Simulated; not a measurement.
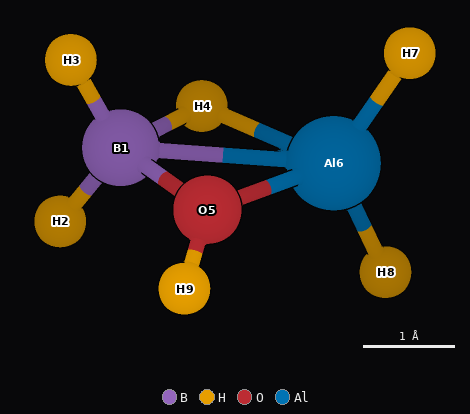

Fig. 1: The input geometry (ball-and-stick view, seen at a tilt; atoms are numbered from 1 in the order of the input). Sticks mark near contacts.

## Nudged elastic band, with input and output: AlBH₆O (part 1 of 2)

The run: nudged elastic band of AlBH₆O. Method and program: RHF/def2-SVP.

The run did not end well. One setting was made poor on purpose. It belongs to a series of runs on one base structure; here: band between the two ends.

### Input
```yaml
crystal:
  periodic: [false, false, false]
  atoms:
    - { symbol: B, position_ang: [0.062654, -0.359796, 0.159811] }
    - { symbol: H, position_ang: [-0.691094, 0.445823, 0.644888] }
    - { symbol: H, position_ang: [1.147181, 0.008475, -0.204362] }
    - { symbol: H, position_ang: [-0.544162, -0.841066, -0.911828] }
    - { symbol: O, position_ang: [0.139187, -1.656272, 1.012732] }
    - { symbol: Al, position_ang: [-0.743211, -2.506633, -0.35706] }
    - { symbol: H, position_ang: [0.166973, -3.436582, -1.232498] }
    - { symbol: H, position_ang: [-2.259554, -2.761948, -0.026411] }
    - { symbol: H, position_ang: [-0.116672, -1.562601, 1.917428] }
basis:
  gaussian: { orbitals: def2-SVP }
hamiltonian:
  xc: hf
neb:
  order_check: false
  images: 5
  f_tol: 0.05
  max_iterations: 60
  max_displacement: 0.5
  optimiser: lbfgs
  final_atoms:
    - { symbol: B, position_ang: [0.05935714, -0.33803845, -0.81129578] }
    - { symbol: H, position_ang: [-0.12142761, 0.2126183, 3.04017781] }
    - { symbol: H, position_ang: [1.17104911, -0.06977218, -1.1978904] }
    - { symbol: H, position_ang: [-0.67918036, 0.5457284, -0.44942135] }
    - { symbol: O, position_ang: [-0.35190748, -1.60549667, -0.78537433] }
    - { symbol: Al, position_ang: [-0.8783763, -3.21340137, -0.74025906] }
    - { symbol: H, position_ang: [-0.60949993, -4.03997986, 0.56684052] }
    - { symbol: H, position_ang: [-1.60427324, -3.78498523, -2.0092658] }
    - { symbol: H, position_ang: [0.17556067, -0.37727295, 3.38918839] }
  initial_path:
    images:
      - { positions_ang: [[0.062654, -0.359796, 0.159811], [-0.691094, 0.445823, 0.644888], [1.147181, 0.008475, -0.204362], [-0.544162, -0.841066, -0.911828], [0.139187, -1.656272, 1.012732], [-0.743211, -2.506633, -0.35706], [0.166973, -3.436582, -1.232498], [-2.259554, -2.761948, -0.026411], [-0.116672, -1.562601, 1.917428]] }
      - { positions_ang: [[0.02838129, -0.23573378, 0.13265219], [-0.49810309, 0.27765482, 0.96826195], [1.10361666, 0.02913922, -0.29150377], [-0.70984566, -0.55763298, -0.79621015], [0.11202183, -1.6472232, 0.85760875], [-0.72096271, -2.66738556, -0.35007437], [0.15254469, -3.72883654, -0.99965446], [-2.21299656, -2.79330803, -0.32179405], [-0.09335445, -1.34727396, 1.8034139]] }
      - { positions_ang: [[-0.00589141, -0.11167156, 0.10549338], [-0.30511219, 0.10948664, 1.2916359], [1.06005233, 0.04980345, -0.37864555], [-0.87552931, -0.27419995, -0.68059229], [0.08485666, -1.6381744, 0.7024855], [-0.69871442, -2.82813811, -0.34308875], [0.13811637, -4.02109108, -0.76681092], [-2.16643913, -2.82466805, -0.61717709], [-0.0700369, -1.13194691, 1.68939981]] }
      - { positions_ang: [[-0.04016412, 0.01239066, 0.07833457], [-0.11212128, -0.05868154, 1.61500985], [1.01648799, 0.07046767, -0.46578732], [-1.04121297, 0.00923307, -0.56497444], [0.05769149, -1.62912561, 0.54736225], [-0.67646613, -2.98889067, -0.33610312], [0.12368806, -4.31334563, -0.53396737], [-2.11988169, -2.85602808, -0.91256014], [-0.04671935, -0.91661987, 1.57538571]] }
      - { positions_ang: [[-0.00699037, -0.10441904, -0.21820888], [-0.11522339, 0.03175174, 2.09006584], [1.06800836, 0.02372105, -0.70982168], [-0.92053544, 0.18806485, -0.52645674], [-0.0788415, -1.6212493, 0.10311672], [-0.74376952, -3.06372757, -0.47082177], [-0.12070793, -4.2222237, -0.16703141], [-1.94801221, -3.16568046, -1.27812869], [0.02737399, -0.73683757, 2.17998661]] }
      - { positions_ang: [[0.02618339, -0.22122875, -0.51475233], [-0.1183255, 0.12218502, 2.56512182], [1.11952873, -0.02302556, -0.95385604], [-0.7998579, 0.36689663, -0.48793905], [-0.21537449, -1.61337298, -0.3411288], [-0.81107291, -3.13856447, -0.60554041], [-0.36510393, -4.13110178, 0.19990455], [-1.77614272, -3.47533285, -1.64369725], [0.10146733, -0.55705526, 2.7845875]] }
      - { positions_ang: [[0.05935714, -0.33803845, -0.81129578], [-0.12142761, 0.2126183, 3.04017781], [1.17104911, -0.06977218, -1.1978904], [-0.67918036, 0.5457284, -0.44942135], [-0.35190748, -1.60549667, -0.78537433], [-0.8783763, -3.21340137, -0.74025906], [-0.60949993, -4.03997986, 0.56684052], [-1.60427324, -3.78498523, -2.0092658], [0.17556067, -0.37727295, 3.38918839]] }
```

Command:
```bash
dft run input.yaml --threads 1 --pin off --max-ram 2048MiB --backend cpu --events-out ev --progress --plain --runs-dir out
```

### Log
```
Engine: dft, aarch64-unknown-linux-gnu
Functional definition: HF
  exchange = exact_x
  correlation = 0
804 factors; integrals over basis functions are off by at most 4.2e-4 eV
mean field evaluation 1: about -9381.5479 eV, gradient 2.8e1 eV
mean field evaluation 2: about -9381.5511 eV, gradient 2.8e1 eV
mean field evaluation 4: about -9383.5301 eV, gradient 3.0e0 eV
mean field evaluation 8: about -9383.5601 eV, gradient 7.2e-3 eV
mean field -9383.56014760 eV, -344.8394750186 hartree, gradient 2.1e-5 eV, S^2 0.000000; 0 other end points of the search recorded, 0 dependent functions left out
the calculation of the forces begins
reference -9383.56014760 eV, -344.8394750186 hartree; 16, 16 occupied and 60, 60 virtual orbitals, 804 factors
797 factors; integrals over basis functions are off by at most 5.5e-4 eV
mean field evaluation 16: about -9383.7611 eV, gradient 5.6e-2 eV
mean field -9383.76099064 eV, -344.8468558644 hartree, gradient 2.0e-5 eV, S^2 0.000000; 0 other end points of the search recorded, 0 dependent functions left out
[... from here on the field's lines of each further geometry are left out, up to the last ...]
NEB iter   1: max|band force component| = 9.876e0 eV/Å  barrier→ = 4.0318 eV  barrier← = 4.2327 eV  Δτ_max = 0.1692 Å  (178 SCF iters)
NEB iter   2: max|band force component| = 4.082e0 eV/Å  barrier→ = 3.2947 eV  barrier← = 3.4955 eV  Δτ_max = 0.0711 Å  (142 SCF iters)
NEB iter   3: max|band force component| = 2.913e0 eV/Å  barrier→ = 2.8941 eV  barrier← = 3.0949 eV  Δτ_max = 0.1016 Å  (114 SCF iters)
NEB iter   4: max|band force component| = 2.310e0 eV/Å  barrier→ = 2.5765 eV  barrier← = 2.7774 eV  Δτ_max = 0.0745 Å  (116 SCF iters)
NEB iter   5: max|band force component| = 2.579e0 eV/Å  barrier→ = 2.2256 eV  barrier← = 2.4264 eV  Δτ_max = 0.0399 Å  (115 SCF iters)
NEB iter   6: max|band force component| = 2.226e0 eV/Å  barrier→ = 2.0153 eV  barrier← = 2.2162 eV  Δτ_max = 0.0898 Å  (110 SCF iters)
NEB iter   7: max|band force component| = 2.585e0 eV/Å  barrier→ = 1.7168 eV  barrier← = 1.9176 eV  Δτ_max = 0.0371 Å  (116 SCF iters)
NEB iter   8: max|band force component| = 1.079e0 eV/Å  barrier→ = 1.5533 eV  barrier← = 1.7542 eV  Δτ_max = 0.0368 Å  (109 SCF iters)
NEB iter   9: max|band force component| = 1.125e0 eV/Å  barrier→ = 1.4073 eV  barrier← = 1.6082 eV  Δτ_max = 0.0219 Å  (112 SCF iters)
NEB iter  10: max|band force component| = 9.031e-1 eV/Å  barrier→ = 1.3182 eV  barrier← = 1.5190 eV  Δτ_max = 0.0509 Å  (110 SCF iters)
NEB iter  11: max|band force component| = 1.511e0 eV/Å  barrier→ = 1.1532 eV  barrier← = 1.3541 eV  Δτ_max = 0.0219 Å  (111 SCF iters)
NEB iter  12: max|band force component| = 8.322e-1 eV/Å  barrier→ = 1.0959 eV  barrier← = 1.2968 eV  Δτ_max = 0.0163 Å  (109 SCF iters)
NEB iter  13: max|band force component| = 7.666e-1 eV/Å  barrier→ = 1.0964 eV  barrier← = 1.2972 eV  Δτ_max = 0.1891 Å  (114 SCF iters)
NEB iter  14: max|band force component| = 1.455e0 eV/Å  barrier→ = 1.0986 eV  barrier← = 1.2994 eV  Δτ_max = 0.0208 Å  (114 SCF iters)
NEB iter  15: max|band force component| = 8.359e-1 eV/Å  barrier→ = 1.0899 eV  barrier← = 1.2908 eV  Δτ_max = 0.0062 Å  (107 SCF iters)
NEB iter  16: max|band force component| = 5.456e-1 eV/Å  barrier→ = 1.0830 eV  barrier← = 1.2839 eV  Δτ_max = 0.0286 Å  (113 SCF iters)
NEB iter  17: max|band force component| = 5.096e-1 eV/Å  barrier→ = 1.0599 eV  barrier← = 1.2607 eV  Δτ_max = 0.0461 Å  (112 SCF iters)
NEB iter  18: max|band force component| = 1.159e0 eV/Å  barrier→ = 1.0289 eV  barrier← = 1.2297 eV  Δτ_max = 0.0172 Å  (111 SCF iters)
NEB iter  19: max|band force component| = 1.223e0 eV/Å  barrier→ = 1.0208 eV  barrier← = 1.2216 eV  Δτ_max = 0.0178 Å  (112 SCF iters)
NEB iter  20: max|band force component| = 1.014e0 eV/Å  barrier→ = 1.0137 eV  barrier← = 1.2145 eV  Δτ_max = 0.0045 Å  (112 SCF iters)
NEB iter  21: max|band force component| = 5.544e-1 eV/Å  barrier→ = 1.0104 eV  barrier← = 1.2113 eV  CI = image 2  Δτ_max = 0.0089 Å  (111 SCF iters)
NEB iter  22: max|band force component| = 6.948e-1 eV/Å  barrier→ = 1.0153 eV  barrier← = 1.2161 eV  CI = image 2  Δτ_max = 0.0113 Å  (113 SCF iters)
NEB iter  23: max|band force component| = 6.937e-1 eV/Å  barrier→ = 1.0224 eV  barrier← = 1.2232 eV  CI = image 2  Δτ_max = 0.0722 Å  (118 SCF iters)
NEB iter  24: max|band force component| = 2.582e0 eV/Å  barrier→ = 1.0847 eV  barrier← = 1.2855 eV  CI = image 2  Δτ_max = 0.0379 Å  (112 SCF iters)
NEB iter  25: max|band force component| = 2.516e0 eV/Å  barrier→ = 1.0877 eV  barrier← = 1.2885 eV  CI = image 2  Δτ_max = 0.0121 Å  (111 SCF iters)
NEB iter  26: max|band force component| = 8.455e-1 eV/Å  barrier→ = 1.0913 eV  barrier← = 1.2921 eV  CI = image 2  Δτ_max = 0.0326 Å  (110 SCF iters)
NEB iter  27: max|band force component| = 1.178e0 eV/Å  barrier→ = 1.1150 eV  barrier← = 1.3158 eV  CI = image 2  Δτ_max = 0.0173 Å  (113 SCF iters)
NEB iter  28: max|band force component| = 1.281e0 eV/Å  barrier→ = 1.1250 eV  barrier← = 1.3258 eV  CI = image 2  Δτ_max = 0.0186 Å  (108 SCF iters)
NEB iter  29: max|band force component| = 1.040e0 eV/Å  barrier→ = 1.1362 eV  barrier← = 1.3370 eV  CI = image 2  Δτ_max = 0.0365 Å  (107 SCF iters)
NEB iter  30: max|band force component| = 2.471e0 eV/Å  barrier→ = 1.1662 eV  barrier← = 1.3670 eV  CI = image 2  Δτ_max = 0.0362 Å  (113 SCF iters)
NEB iter  31: max|band force component| = 2.519e0 eV/Å  barrier→ = 1.1700 eV  barrier← = 1.3709 eV  CI = image 2  Δτ_max = 0.0366 Å  (107 SCF iters)
NEB iter  32: max|band force component| = 2.006e0 eV/Å  barrier→ = 1.1778 eV  barrier← = 1.3786 eV  CI = image 2  Δτ_max = 0.0091 Å  (108 SCF iters)
NEB iter  33: max|band force component| = 1.427e0 eV/Å  barrier→ = 1.1820 eV  barrier← = 1.3828 eV  CI = image 2  Δτ_max = 0.1818 Å  (100 SCF iters)
NEB iter  34: max|band force component| = 7.639e0 eV/Å  barrier→ = 1.3055 eV  barrier← = 1.5063 eV  CI = image 2  Δτ_max = 0.1108 Å  (121 SCF iters)
NEB iter  35: max|band force component| = 6.091e0 eV/Å  barrier→ = 1.2837 eV  barrier← = 1.4846 eV  CI = image 2  Δτ_max = 0.0454 Å  (109 SCF iters)
NEB iter  36: max|band force component| = 2.380e0 eV/Å  barrier→ = 1.2757 eV  barrier← = 1.4766 eV  CI = image 2  Δτ_max = 0.0363 Å  (94 SCF iters)
NEB iter  37: max|band force component| = 2.382e0 eV/Å  barrier→ = 1.2889 eV  barrier← = 1.4898 eV  CI = image 2  Δτ_max = 0.0347 Å  (102 SCF iters)
NEB iter  38: max|band force component| = 1.919e0 eV/Å  barrier→ = 1.2960 eV  barrier← = 1.4968 eV  CI = image 2  Δτ_max = 0.0168 Å  (102 SCF iters)
NEB iter  39: max|band force component| = 1.900e0 eV/Å  barrier→ = 1.3037 eV  barrier← = 1.5045 eV  CI = image 2  Δτ_max = 0.5000 Å  (103 SCF iters)
NEB iter  40: max|band force component| = 2.592e0 eV/Å  barrier→ = 1.8514 eV  barrier← = 2.0522 eV  CI = image 2  Δτ_max = 0.0444 Å  (124 SCF iters)
NEB iter  41: max|band force component| = 1.767e0 eV/Å  barrier→ = 1.8803 eV  barrier← = 2.0812 eV  CI = image 2  Δτ_max = 0.1412 Å  (107 SCF iters)
NEB iter  42: max|band force component| = 3.652e0 eV/Å  barrier→ = 2.2933 eV  barrier← = 2.4942 eV  CI = image 2  Δτ_max = 0.0532 Å  (114 SCF iters)
NEB iter  43: max|band force component| = 2.942e0 eV/Å  barrier→ = 2.2934 eV  barrier← = 2.4943 eV  CI = image 2  Δτ_max = 0.0499 Å  (99 SCF iters)
NEB iter  44: max|band force component| = 3.703e0 eV/Å  barrier→ = 2.4767 eV  barrier← = 2.6775 eV  CI = image 2  Δτ_max = 0.0531 Å  (99 SCF iters)
NEB iter  45: max|band force component| = 3.238e0 eV/Å  barrier→ = 2.5348 eV  barrier← = 2.7356 eV  CI = image 2  Δτ_max = 0.0857 Å  (102 SCF iters)
NEB iter  46: max|band force component| = 7.681e0 eV/Å  barrier→ = 2.8645 eV  barrier← = 3.0654 eV  CI = image 2  Δτ_max = 0.1128 Å  (99 SCF iters)
NEB iter  47: max|band force component| = 5.512e0 eV/Å  barrier→ = 2.9634 eV  barrier← = 3.1642 eV  CI = image 2  Δτ_max = 0.0292 Å  (113 SCF iters)
NEB iter  48: max|band force component| = 4.790e0 eV/Å  barrier→ = 3.0276 eV  barrier← = 3.2285 eV  CI = image 2  Δτ_max = 0.5000 Å  (100 SCF iters)
NEB iter  49: max|band force component| = 3.849e1 eV/Å  barrier→ = 5.1951 eV  barrier← = 5.3959 eV  CI = image 2  Δτ_max = 0.5000 Å  (129 SCF iters)
NEB iter  50: max|band force component| = 8.325e0 eV/Å  barrier→ = 5.6131 eV  barrier← = 5.8140 eV  CI = image 1  Δτ_max = 0.1334 Å  (130 SCF iters)
NEB iter  51: max|band force component| = 7.987e0 eV/Å  barrier→ = 4.0302 eV  barrier← = 4.2310 eV  CI = image 1  Δτ_max = 0.5000 Å  (122 SCF iters)
NEB iter  52: max|band force component| = 7.016e1 eV/Å  barrier→ = 8.9110 eV  barrier← = 9.1118 eV  CI = image 1  Δτ_max = 0.5000 Å  (127 SCF iters)
NEB iter  53: max|band force component| = 7.083e0 eV/Å  barrier→ = 4.9641 eV  barrier← = 5.1649 eV  CI = image 1  Δτ_max = 0.0551 Å  (126 SCF iters)
NEB iter  54: max|band force component| = 7.241e0 eV/Å  barrier→ = 4.3887 eV  barrier← = 4.5896 eV  CI = image 1  Δτ_max = 0.1105 Å  (112 SCF iters)
NEB iter  55: max|band force component| = 7.445e0 eV/Å  barrier→ = 2.8647 eV  barrier← = 3.0656 eV  CI = image 1  Δτ_max = 0.1091 Å  (122 SCF iters)
NEB iter  56: max|band force component| = 6.209e0 eV/Å  barrier→ = 1.4904 eV  barrier← = 1.6912 eV  CI = image 2  Δτ_max = 0.0893 Å  (112 SCF iters)
NEB iter  57: max|band force component| = 2.053e0 eV/Å  barrier→ = 1.4111 eV  barrier← = 1.6120 eV  CI = image 2  Δτ_max = 0.0357 Å  (111 SCF iters)
NEB iter  58: max|band force component| = 3.337e0 eV/Å  barrier→ = 1.3438 eV  barrier← = 1.5446 eV  CI = image 2  Δτ_max = 0.0516 Å  (106 SCF iters)
NEB iter  59: max|band force component| = 2.685e0 eV/Å  barrier→ = 1.3164 eV  barrier← = 1.5172 eV  CI = image 2  Δτ_max = 0.0138 Å  (106 SCF iters)
the calculation of the forces begins
reference -9383.58422846 eV, -344.8403599740 hartree; 16, 16 occupied and 60, 60 virtual orbitals, 806 factors
these checks for a lower state are left out or cut short: starts, cluster_reference, orbital_swaps, neighbouring_geometries, increment
800 factors; integrals over basis functions are off by at most 4.9e-4 eV
mean field -9383.73076523 eV, -344.8457451009 hartree, gradient 1.8e-5 eV, S^2 0.000000; 0 other end points of the search recorded, 0 dependent functions left out
the calculation of the forces begins
reference -9383.73076523 eV, -344.8457451009 hartree; 16, 16 occupied and 60, 60 virtual orbitals, 800 factors
NEB iter  60: max|band force component| = 2.222e0 eV/Å  barrier→ = 1.3005 eV  barrier← = 1.5013 eV  CI = image 2  Δτ_max = 0.2116 Å  (108 SCF iters)
```

Cost: the run behind this (9 atoms in its input) lasted 4 min of wall time on one thread of Arm Neoverse V1, with a peak memory of 0.15 GiB. The host was shared with other jobs. The program was a development build.
